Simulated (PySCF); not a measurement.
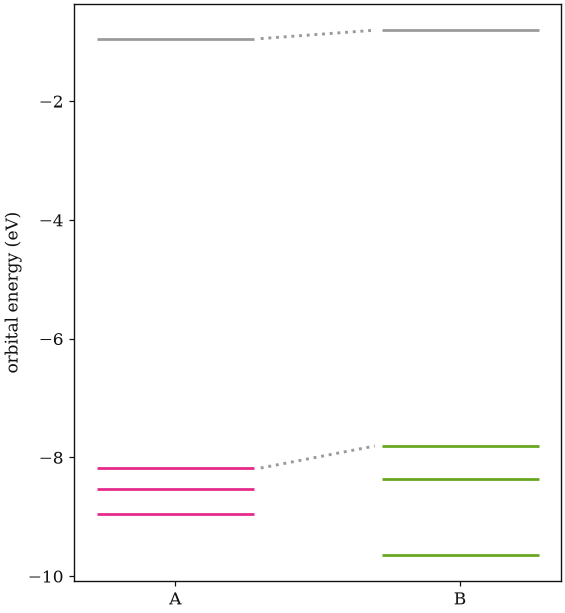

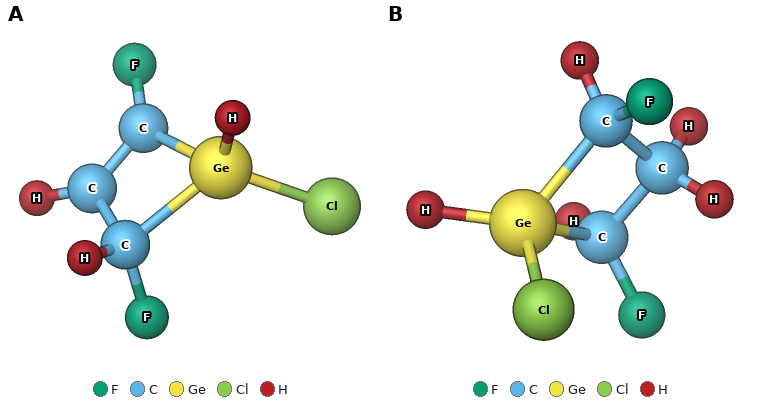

Related molecules: A is C₃H₃ClF₂Ge, SMILES F[C]1=C[C@@H](F)[Ge@H]1[Cl], singlet; B is C₃H₅ClF₂Ge, SMILES F[C@@H]1C[C@H](F)[Ge@@H]1[Cl], singlet. Frontier orbital energies, PBE0/def2-SVPD in PySCF, at a GFN2-xTB geometry (no frequency check); drawn are at most three filled levels and, in grey, the LUMO with any level within 0.03 eV of it; dotted lines join the HOMOs and the LUMOs.

What does the change do to the frontier levels?

From A to B the HOMO rises by 0.37 eV and the LUMO rises by 0.14 eV, so the separation goes from 7.23 to 7.00 eV.

Caveats, for all or some of the runs: one conformer of a flexible molecule; the tight-binding geometry is rougher than a DFT one and adds to the error.

Cost: of two timed runs behind this (TDDFT PBE0/def2-SVPD; inputs of 10 to 12 atoms), the shorter took 42 s of wall time and the longer 47 s, on one thread of Arm Neoverse V2. The hosts were shared, so the times are rough.
